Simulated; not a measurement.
# Y2CF2 MXene monolayer in a perpendicular field

Wanted: the out-of-plane response of the Y2CF2 MXene monolayer. A positive field points along +c.

Main program and level: unnamed code; plane-wave DFT, PBE-D3(BJ), built-in PAW.

### 1. The starting structure

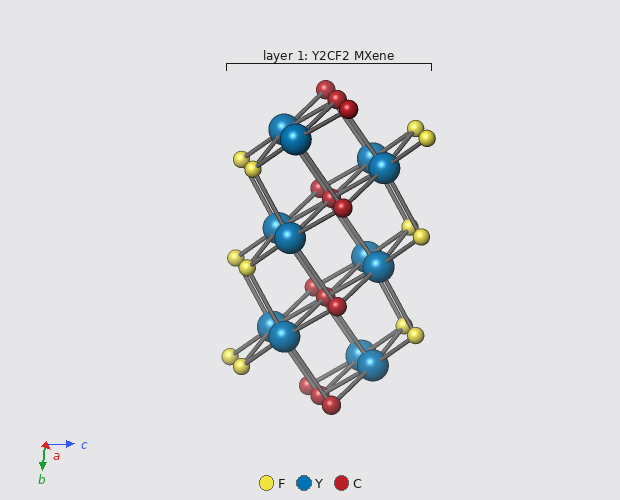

The cell as given, from the side, with the c axis across the page (fluorine yellow, yttrium blue, carbon red). 2×3×1 cells are drawn. Some periodic images of atoms are drawn too.

The cell holds 5 atoms: 2 F, 2 Y and 1 C. Cell: a = 3.478 Å, b = 3.478 Å, c = 40.805 Å, α = 90.0°, β = 90.0°, γ = 120.0°. Vacuum lies along c.

### 2. Relaxing the slab

The starting cell is a guess, so the in-plane lattice and the atoms are relaxed first, with the slab cut off from its images along the normal.

Input file input.yaml:

```yaml
crystal:
  lattice:
    - [3.47776, 0.0, 0.0]
    - [-1.73888, 3.0118285083, 0.0]
    - [0.0, 0.0, 40.8048287095]
  atoms:
    - { symbol: F, position: [0.3333333333, 0.6666666667, 0.439898918] }
    - { symbol: "Y", position: [0.6666666667, 0.3333333333, 0.4663708565] }
    - { symbol: C, position: [0.0, 0.0, 0.5] }
    - { symbol: "Y", position: [0.3333333333, 0.6666666667, 0.5336291435] }
    - { symbol: F, position: [0.6666666667, 0.3333333333, 0.560101082] }
  periodic: [true, true, false]
kpoints:
  mp_grid: { grid: [12, 12, 1] }
hamiltonian:
  xc: pbe
  dispersion: d3bj
scf:
  occupations: { method: fermi_dirac, width: 0.05 }
  convergence: { dr2_threshold: 1.0e-09 }
relax:
  f_tol: 0.004
  max_steps: 90
  cell: {}
output:
  write_potential: true
  write_density: true
  volumetric_format: npy
```

Started as:

```
$ dft run input.yaml --threads 2 --pin off --max-ram 3072MiB --backend cpu --events-out ev --progress --plain --runs-dir out
```

Numbers of over 12 decimals in the logs are rounded to 6 here.

The program printed:

```text
Warning: relax.cell: scf.convergence.dr2_threshold = 1e-9 eV is looser than the 2.25069178327e-10 eV advised for a relaxation that steers and ends on the stress (1e-10 eV for each atom of the cell: 5, times the square of relax.cell.stress_2d_tol = 0.05 N/m over 14.9 Å (the atoms' height at the walk's start and 5 Å past either face), 3.355e-2 GPa, over a crystal's default 0.05). What an SCF threshold leaves in a stress goes as its square root, and in the free energy as the threshold itself, and one threshold admits the most on a small cell: [figures from the program's tests cut] Set scf.convergence.dr2_threshold to 2.25069178327e-10 eV or tighter. [rest of the remark cut]
Engine: dft, x86_64-unknown-linux-gnu
Pseudopotentials: kind: paw
Pseudopotential: F, paw, valence charge 7, recommended cutoff 420 eV (normal), F.paw
Pseudopotential: Y, paw, valence charge 11, recommended cutoff 420 eV (normal), Y.paw
Pseudopotential: C, paw, valence charge 4, recommended cutoff 420 eV (normal), C.paw
Functional definition: PBE
  parameter kappa = 0.804
  parameter beta = 0.066725
  exchange = pbe_x(kappa = kappa, mu = beta*pi^2/3)
  correlation = pbe_c(beta = beta)
Crystal: 5 atoms, lattice volume = 427.407 Å³
Basis set: ecut = 420 eV, 8351 PW (Γ), exchange–correlation on 48×48×576 points (8 copies of the dense FFT grid, shifted against one another)
Bands: 25, of which v1, the nominal top of the filled ones, is band 20 counted from 1 (19 counted from 0)
Symmetry: 12 space group operations
Space group: P-3m1 (ITA 164), of the structure as read, at distance tolerance 7.5e-5 Å
k-points: 19 of 144
Non-local potential: F, projectors of the file, l = 0: 2, l = 1: 2, l = 2: 1
Non-local potential: Y, projectors of the file, l = 0: 3, l = 1: 2, l = 2: 2, l = 3: 1
Non-local potential: C, projectors of the file, l = 0: 2, l = 1: 2, l = 2: 1
PAW form: soft (Blöchl's): semilocal exchange-correlation on the pseudo side does not see the compensation charge
PAW one-centre angular grid: F, 110 points (default); XC on 64 Gauss nodes
PAW one-centre angular grid: Y, 590 points (default); XC on 64 Gauss nodes
PAW one-centre angular grid: C, 110 points (default); XC on 64 Gauss nodes
Initial density: superposition of atomic densities (neutral atoms: chi_scale 0, normalization atom), corrected by the library's trained network
Initial wavefunctions: pseudopotential atomic-orbital guess
Functional: x = pbe(κ = 0.804, μ = 0.219515), c = pbe(β = 0.066725)
SCF iter   1: F=—  HF=-9572.019175 eV  |F-HF|=—  |Δ(HF+E_count)|=         —  Δρ=2.28e-3  dr2=2.64e-2  ethr=1.77e-3  ⟨swp⟩=10.3  Hψ=3310  notcnv=0
preconditioner: auto → Resta (q_TF=auto, 1.838 Å⁻¹)  ε∞=1.5  [insulator: Δε(μ)=0.956 eV  Ē_g=14.761 eV  σ=0.050 eV  W_gap=1.00  n_scr=22 (ndim 8)  ℏωp=10.2 eV  f_vac=0.810  D(μ)=0.00/eV (n_scr^D=0)  ε∞_Penn≈1.5  vacuum switching on, ρ_ref=1.6e-2 e/Å³]
SCF iter   2: F=—  HF=-9572.015606 eV  |F-HF|=—  |Δ(HF+E_count)|=   3.57e-3  Δρ=1.34e-3  dr2=1.12e-2  ethr=6.60e-5  ⟨swp⟩=4.1  Hψ=1234  notcnv=0  defer=9
SCF iter   3: F=—  HF=-9572.013939 eV  |F-HF|=—  |Δ(HF+E_count)|=   1.67e-3  Δρ=6.71e-4  dr2=1.61e-3  ethr=2.81e-5  ⟨swp⟩=2.1  Hψ=687  notcnv=0  defer=9
SCF iter   4: F=—  HF=-9572.013763 eV  |F-HF|=—  |Δ(HF+E_count)|=   1.76e-4  Δρ=2.65e-4  dr2=2.07e-4  ethr=4.02e-6  ⟨swp⟩=3.2  Hψ=817  notcnv=0  defer=9
SCF iter   5: F=—  HF=-9572.013781 eV  |F-HF|=—  |Δ(HF+E_count)|=   1.82e-5  Δρ=6.91e-5  dr2=1.60e-5  ethr=5.17e-7  ⟨swp⟩=2.9  Hψ=962  notcnv=0  defer=9
SCF iter   6: F=—  HF=-9572.013798 eV  |F-HF|=—  |Δ(HF+E_count)|=   1.65e-5  Δρ=2.26e-5  dr2=1.18e-6  ethr=3.99e-8  ⟨swp⟩=3.4  Hψ=1040  notcnv=0  defer=9
SCF iter   7: F=—  HF=-9572.013964 eV  |F-HF|=—  |Δ(HF+E_count)|=   1.66e-4  Δρ=4.27e-6  dr2=5.95e-8  ethr=2.96e-9  ⟨swp⟩=3.6  Hψ=1064  notcnv=0  defer=11
SCF iter   8: F=—  HF=-9572.013964 eV  |F-HF|=—  |Δ(HF+E_count)|=   2.42e-8  Δρ=1.45e-6  dr2=6.75e-9  ethr=1.49e-10  ⟨swp⟩=3.3  Hψ=1021  notcnv=0  defer=11
SCF iter   9: F=-9572.013964 eV  HF=-9572.013964 eV  |F-HF|=3.35e-10  |Δ(HF+E_count)|=  4.71e-10  Δρ=3.67e-7  dr2=3.84e-10  ethr=2.50e-12  ⟨swp⟩=11.5  Hψ=3769  notcnv=0
SCF 1 converged in 9 iterations: F = -9572.013964 eV  dr2 = 3.84e-10
  greatest PAW one-centre occupation: 0.993 electrons in one spin orbital (limit 2), on the Y atom at site 3 (counted from 0), in its partial waves of l = 0
relax step   1: F+E_penalty+E_count = -9572.01396373 eV  Δ(F+E_penalty+E_count) = +0.000e0 eV  max|allowed force component| = 9.683e-1 eV/Å  Δτ_max = 0.0000 Å  P = +7.180 N/m  Ω = 427.407 Å³  fix = [c, alpha, beta]  reactions: c +0.000 N/m  (9 SCF iters, accepted)
Crystal: 5 atoms, lattice volume = 443.952 Å³
Basis set: ecut = 420 eV, 8579 PW (Γ), exchange–correlation on 48×48×576 points (8 copies of the dense FFT grid, shifted against one another)
Initial density: handed on by an earlier stage of this run
Initial wavefunctions: those handed on with the density
iter 1 solved again at ethr=1.04e-3 eV; its pass at ethr=3.10e-3 eV (dr2=4.17e-1 eV) is discarded
SCF iter   1: F=—  HF=-9572.297046 eV  |F-HF|=—  |Δ(HF+E_count)|=         —  Δρ=6.32e-3  dr2=4.28e-1  ethr=1.04e-3  ⟨swp⟩=1.6  Hψ=3186  notcnv=0
preconditioner: auto → Resta (q_TF=auto, 1.827 Å⁻¹)  ε∞=1.5  [insulator: Δε(μ)=0.755 eV  Ē_g=14.533 eV  σ=0.050 eV  W_gap=1.00  n_scr=22 (ndim 8)  ℏωp=10.0 eV  f_vac=0.806  D(μ)=0.00/eV (n_scr^D=0)  ε∞_Penn≈1.5  vacuum switching on, ρ_ref=1.5e-2 e/Å³]
SCF iter   2: F=—  HF=-9572.200456 eV  |F-HF|=—  |Δ(HF+E_count)|=   9.66e-2  Δρ=4.57e-3  dr2=1.46e-1  ethr=1.04e-3  ⟨swp⟩=4.9  Hψ=1371  notcnv=0  defer=4
SCF iter   3: F=—  HF=-9572.170846 eV  |F-HF|=—  |Δ(HF+E_count)|=   2.96e-2  Δρ=1.42e-3  dr2=1.32e-2  ethr=3.65e-4  ⟨swp⟩=2.9  Hψ=971  notcnv=0  defer=12
SCF iter   4: F=—  HF=-9572.167881 eV  |F-HF|=—  |Δ(HF+E_count)|=   2.96e-3  Δρ=4.60e-4  dr2=8.92e-4  ethr=3.29e-5  ⟨swp⟩=3.2  Hψ=984  notcnv=0  defer=12
SCF iter   5: F=—  HF=-9572.167910 eV  |F-HF|=—  |Δ(HF+E_count)|=   2.87e-5  Δρ=1.60e-4  dr2=6.79e-5  ethr=2.23e-6  ⟨swp⟩=3.1  Hψ=880  notcnv=0  defer=12
SCF iter   6: F=—  HF=-9572.167917 eV  |F-HF|=—  |Δ(HF+E_count)|=   7.61e-6  Δρ=5.28e-5  dr2=9.15e-6  ethr=1.70e-7  ⟨swp⟩=3.4  Hψ=1006  notcnv=0  defer=12
SCF iter   7: F=—  HF=-9572.167917 eV  |F-HF|=—  |Δ(HF+E_count)|=   5.19e-8  Δρ=1.45e-5  dr2=7.98e-7  ethr=2.29e-8  ⟨swp⟩=2.7  Hψ=879  notcnv=0  defer=12
SCF iter   8: F=—  HF=-9572.168072 eV  |F-HF|=—  |Δ(HF+E_count)|=   1.55e-4  Δρ=5.38e-6  dr2=2.13e-7  ethr=1.99e-9  ⟨swp⟩=3.4  Hψ=1078  notcnv=0  defer=12
[...]
SCF iter   4: F=—  HF=-9572.122709 eV  |F-HF|=—  |Δ(HF+E_count)|=   9.93e-4  Δρ=2.97e-4  dr2=1.95e-4  ethr=1.99e-5  ⟨swp⟩=2.1  Hψ=878  notcnv=0  defer=4
SCF iter   5: F=—  HF=-9572.122763 eV  |F-HF|=—  |Δ(HF+E_count)|=   5.46e-5  Δρ=1.95e-4  dr2=1.19e-4  ethr=4.89e-7  ⟨swp⟩=3.2  Hψ=979  notcnv=0  defer=4
SCF iter   6: F=—  HF=-9572.122743 eV  |F-HF|=—  |Δ(HF+E_count)|=   2.00e-5  Δρ=2.79e-5  dr2=1.50e-6  ethr=2.98e-7  ⟨swp⟩=2.2  Hψ=747  notcnv=0  defer=4
SCF iter   7: F=—  HF=-9572.122877 eV  |F-HF|=—  |Δ(HF+E_count)|=   1.33e-4  Δρ=8.65e-6  dr2=1.84e-7  ethr=3.76e-9  ⟨swp⟩=4.2  Hψ=1334  notcnv=0  defer=4
SCF iter   8: F=—  HF=-9572.122877 eV  |F-HF|=—  |Δ(HF+E_count)|=   1.04e-7  Δρ=1.80e-6  dr2=9.44e-9  ethr=4.60e-10  ⟨swp⟩=3.0  Hψ=894  notcnv=0  defer=4
SCF iter   9: F=-9572.122877 eV  HF=-9572.122877 eV  |F-HF|=2.18e-11  |Δ(HF+E_count)|=   4.32e-9  Δρ=3.65e-7  dr2=4.02e-10  ethr=2.50e-12  ⟨swp⟩=11.9  Hψ=3960  notcnv=0
SCF 3 converged in 9 iterations: F = -9572.122877 eV  dr2 = 4.02e-10
relax step   3: F+E_penalty+E_count = -9572.12287679 eV  Δ(F+E_penalty+E_count) = +4.520e-2 eV  max|allowed force component| = 9.850e-1 eV/Å  Δτ_max = 0.1220 Å  P = -1.449 N/m  Ω = 455.676 Å³  energy of the carried Pulay correction = -1.091e-2 eV  fix = [c, alpha, beta]  (9 SCF iters, rejected (line search))
[...]
relax step   4: F+E_penalty+E_count = -9572.19054715 eV  Δ(F+E_penalty+E_count) = -2.248e-2 eV  max|allowed force component| = 1.498e-2 eV/Å  Δτ_max = 0.0567 Å  P = -0.150 N/m  Ω = 445.756 Å³  energy of the carried Pulay correction = -7.165e-3 eV  fix = [c, alpha, beta]  reactions: c -0.000 N/m  (9 SCF iters, accepted)
[...]
relax step   5: F+E_penalty+E_count = -9572.19076722 eV  Δ(F+E_penalty+E_count) = -2.201e-4 eV  max|allowed force component| = 2.231e-3 eV/Å  Δτ_max = 0.0026 Å  P = -0.020 N/m  Ω = 445.411 Å³  energy of the carried Pulay correction = -7.033e-3 eV  fix = [c, alpha, beta]  reactions: c -0.000 N/m  (7 SCF iters, accepted)
[...]
relax step   6: F+E_penalty+E_count = -9572.20056900 eV  Δ(F+E_penalty+E_count) = -9.802e-3 eV  max|allowed force component| = 2.670e-3 eV/Å  Δτ_max = 0.0000 Å  P = +0.194 N/m  Ω = 445.411 Å³  fix = [c, alpha, beta]  reactions: c +0.000 N/m  stress off target by 1.94e-1 N/m on what of the cell is left free  SCF on the basis re-selected at this cell (its energy is not comparable with the rows above)  (6 SCF iters)
[...]
relax step   7: F+E_penalty+E_count = -9572.20034010 eV  Δ(F+E_penalty+E_count) = +2.289e-4 eV  max|allowed force component| = 6.748e-3 eV/Å  Δτ_max = 0.0022 Å  P = +0.003 N/m  Ω = 446.322 Å³  energy of the carried Pulay correction = -3.592e-4 eV  fix = [c, alpha, beta]  reactions: c +0.000 N/m  (7 SCF iters, accepted)
[...]
relax step   8: F+E_penalty+E_count = -9572.20034390 eV  Δ(F+E_penalty+E_count) = -3.807e-6 eV  max|allowed force component| = 1.238e-4 eV/Å  Δτ_max = 0.0003 Å  P = +0.000 N/m  Ω = 446.318 Å³  energy of the carried Pulay correction = -3.576e-4 eV  fix = [c, alpha, beta]  reactions: c +0.000 N/m  (5 SCF iters, accepted)
iter 1 solved again at ethr=3.83e-8 eV; its pass at ethr=3.10e-3 eV (dr2=1.53e-5 eV) is discarded
SCF iter   1: F=—  HF=-9572.200539 eV  |F-HF|=—  |Δ(HF+E_count)|=         —  Δρ=7.58e-6  dr2=3.75e-8  ethr=3.83e-8  ⟨swp⟩=7.3  Hψ=5590  notcnv=0
SCF iter   2: F=—  HF=-9572.200677 eV  |F-HF|=—  |Δ(HF+E_count)|=   1.38e-4  Δρ=3.48e-6  dr2=1.85e-8  ethr=9.36e-11  ⟨swp⟩=3.9  Hψ=1367  notcnv=0
SCF iter   3: F=—  HF=-9572.200685 eV  |F-HF|=—  |Δ(HF+E_count)|=   7.93e-6  Δρ=1.91e-6  dr2=2.28e-9  ethr=4.61e-11  ⟨swp⟩=2.4  Hψ=757  notcnv=0
SCF iter   4: F=-9572.200691 eV  HF=-9572.200690 eV  |F-HF|=1.07e-6  |Δ(HF+E_count)|=   5.25e-6  Δρ=6.21e-7  dr2=4.28e-10  ethr=2.50e-12  ⟨swp⟩=17.9  Hψ=4324  notcnv=0
SCF 9 converged in 4 iterations: F = -9572.200691 eV  dr2 = 4.28e-10
relax step   9: F+E_penalty+E_count = -9572.20069131 eV  Δ(F+E_penalty+E_count) = -3.474e-4 eV  max|allowed force component| = 1.390e-4 eV/Å  Δτ_max = 0.0000 Å  P = +0.003 N/m  Ω = 446.318 Å³  fix = [c, alpha, beta]  reactions: c +0.000 N/m  stress off target by 3.17e-3 N/m on what of the cell is left free  SCF on the basis re-selected at this cell (its energy is not comparable with the rows above)  (4 SCF iters)
basis re-selected at this cell: Δ(F+E_penalty+E_count) = -3.474e-4 eV, ΔP = +0.003 N/m vs the last step (what re-selecting the basis moved, of the pressure what is left beyond the Pulay correction that the steps carried, after the strain that the cell walked since its last selection, with what the two solves' SCF thresholds leave and, on support functions, any second-order correction that the steps lacked; it is no m [...]
WARN: The output density's exchange-correlation potential varies sharply where the density is thin. Do not read a vacuum level from v_tot or v_xc, or from such a field of the output density. On a cell that repeats whose density bears no net charge and no dipole along the vacuum's axis use v_es (v_loc + v_h of the components); under efield.dipole_correction with no amplitude use v_es + v_field, which holds any externa [...]
SCF converged after 4 iterations
Free energy (F): -9572.200691 eV
Harris-Foulkes:  -9572.200690 eV  (|F-HF|=1.07e-6)
Internal energy: -9572.200690 eV  (E = F + TS)
E sigma→0 (E₀):  -9572.200691 eV
Entropy (-TS):   -0.000002 eV (-0.000 meV/atom)
Fermi energy:    -3.713103 eV
--- Per-component energies (eV) ---
  E_band       = -781.676165
  E_kinetic    = 1114.427358
  E_local      = -108804.927355  (includes V_loc(G=0)·N_el)
  E_nonlocal   = 272.412066
  E_hartree    = 53773.672867
  E_xc         = -557.750148
  E_vxc        = -666.705230  (∫ρ·V_xc dr)
  E_paw        = -6150.190800  (= ΣΔE_a)
  E_vpaw       = -244.233523  (= ΣTr[D̂ρ^β])
  E_aug_tail   = 0.004139  (compensation charges beyond the density's cutoff)
  E_ewald      = 50780.913439
  E_disp       = -0.762257  (pairwise vdW)
  E_smearing   = -0.000002  (= −TS)
  E_closure    = -0.000000  (closes the sum)
  Σ components = -9572.200691   (vs F -9572.200691, Δ=0.00e0)
--- Forces (eV/Å), atoms counted from 1 ---
  atom   1  F     -0.00000000    -0.00000000    -0.00008658
  atom   2  Y      0.00000000    -0.00000000     0.00013902
  atom   3  C      0.00000000    -0.00000000     0.00000000
  atom   4  Y     -0.00000000     0.00000000    -0.00013902
  atom   5  F      0.00000000     0.00000000     0.00008658
  max |Σ_I F_I| component: 1.73e-18 eV/Å
--- 2D stress c σ (N/m, compression-positive) ---
        0.003169       0.000000      -0.000000
        0.000000       0.003169      -0.000000
       -0.000000      -0.000000       0.000000
  P = ½ c Tr σ = 0.0032 N/m
--- Band table (eV; the first three rows and the last of 19) ---
  k-point 0: bands = [... 16 lower, -9.8803, -5.7919, -4.2906, -4.2906, -1.4497, -1.2831, -1.1110, -1.1110, ... 1 higher]
  k-point 1: bands = [... 16 lower, -9.8306, -5.7048, -4.5074, -4.3167, -1.4600, -1.3027, -1.1257, -0.9764, ... 1 higher]
  k-point 2: bands = [... 16 lower, -9.7872, -5.4995, -4.9554, -4.3731, -1.9000, -1.1520, -0.8660, -0.6883, ... 1 higher]
  k-point 18: bands = [... 16 lower, -9.8105, -5.5258, -5.5258, -4.9113, -1.2770, -0.2942, -0.2942, 0.3811, ... 1 higher]
  the weakly bound empty levels are not read free of the cell's end (no_gap_told)
--- Relaxed structure (7 steps of the walk, 6 accepted, 2 SCFs on fresh bases) ---
  F+E_penalty+E_count = -9572.20069131 eV   max|allowed force component| = 1.390e-4 eV/Å   (the final SCF, on the basis selected at the relaxed cell)
  cell:  # Å, volume = 446.3182 Å³
    - [3.553867, 0.0, 0]
    - [-1.776934, 3.077739, 0]
    - [0, 0, 40.8048287095]
  atoms:
    - { symbol: F, position: [0.333333, 0.666667, 0.437584] }
    - { symbol: Y, position: [0.666667, 0.333333, 0.466402] }
    - { symbol: C, position: [0, 0, 0.500000] }
    - { symbol: Y, position: [0.333333, 0.666667, 0.533598] }
    - { symbol: F, position: [0.666667, 0.333333, 0.562416] }
```

Wall time 34 s (2 threads of Intel Xeon Platinum 8559C (Emerald Rapids), shared host); peak memory 0.78 GiB; 67 s of CPU time.

Step by step:

| step | energy less that of the first step (eV) | largest force component (eV/Å) | volume (Å³) |
| --- | --- | --- | --- |
| 1 | 0.0000 | 0.9683 | 427.41 |
| 2 | -0.1541 | 0.4131 | 443.95 |
| 3 | -0.1089 | 0.9850 | 455.68 |
| 4 | -0.1766 | 0.0150 | 445.76 |
| 5 | -0.1768 | 0.0022 | 445.41 |
| 6* | -0.1866 | 0.0027 | 445.41 |
| 7 | -0.1864 | 0.0067 | 446.32 |
| 8 | -0.1864 | 0.0001 | 446.32 |
| 9* | -0.1867 | 0.0001 | 446.32 |

Relaxation steps marked * repeat the geometry before them on a plane-wave basis chosen anew for their cell, so energy and pressure can jump there. Relaxation step 3 was tried and not accepted.

Forces are held to the 12 operations that the run works with; a distortion that breaks them can't arise in this run.

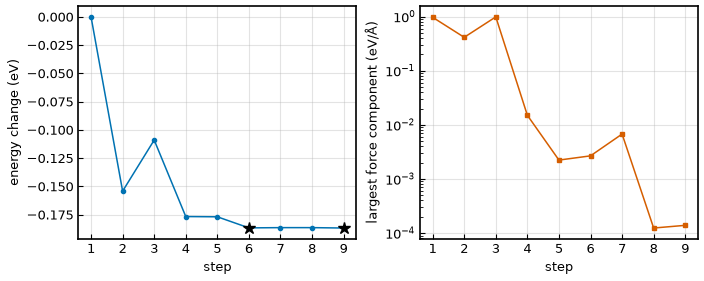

Energy and largest force along the relaxation. Stars mark steps on a basis chosen anew.

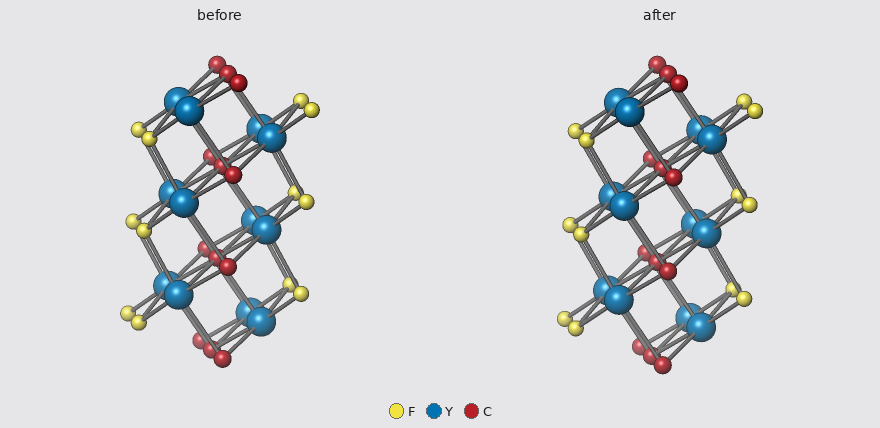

Before and after, at one scale.

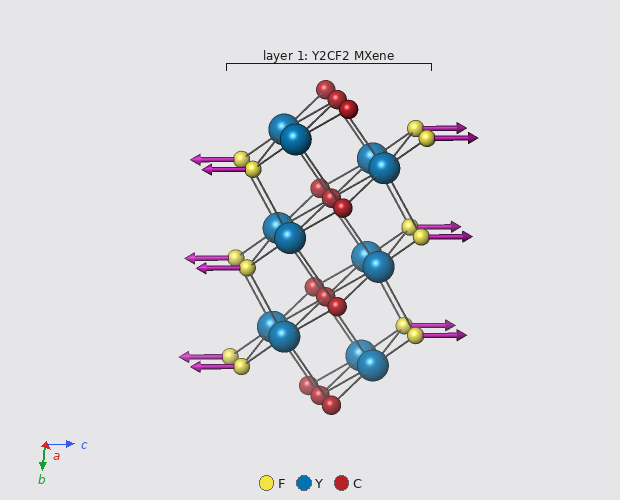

Displacements in the relaxation, exaggerated, measured against the changing cell; the longest in the cell stands for 0.09 Å. 2×3×1 cells are drawn. Some periodic images of atoms are drawn too.

| cell as run | before | after | change |
| --- | --- | --- | --- |
| a (Å) | 3.478 | 3.554 | +2.2 % |
| b (Å) | 3.478 | 3.554 | +2.2 % |

The atoms that moved most (Å, along periodic axes as changes of fractional coordinates times the final cell, across vacuum about the mean position):

| atom | dx | dy | dz | length |
| --- | --- | --- | --- | --- |
| F1 | 0.000 | 0.000 | -0.094 | 0.094 |
| F5 | 0.000 | 0.000 | 0.094 | 0.094 |

The relaxed structure:

```xyz
5
Lattice="3.5539 0.0000 0.0000 -1.7769 3.0777 0.0000 0.0000 0.0000 40.8048" Properties=species:S:1:pos:R:3
F     0.0000    2.0518   17.8555
Y     1.7769    1.0259   19.0315
C     0.0000    0.0000   20.4024
Y     0.0000    2.0518   21.7734
F     1.7769    1.0259   22.9493
```

The lattice constant a goes from 3.478 to 3.554 Å.

[end of part 1 of 2]

[Logs are printed without paths, hosts, clocks, repeated set-up lines and the standing remarks that a program may print on its own settings, such as how far it seeks lower states.]

[Hosts, paths, dates, database ids (printed as entryN), source tags and the programs' standing remarks are cut or masked in the printed files.]

[Maps of the electrostatic potential energy from the program leave out the sawtooth potential of an applied field or a dipole correction, so their vacuum need not be flat; planar profiles and work functions include it.]
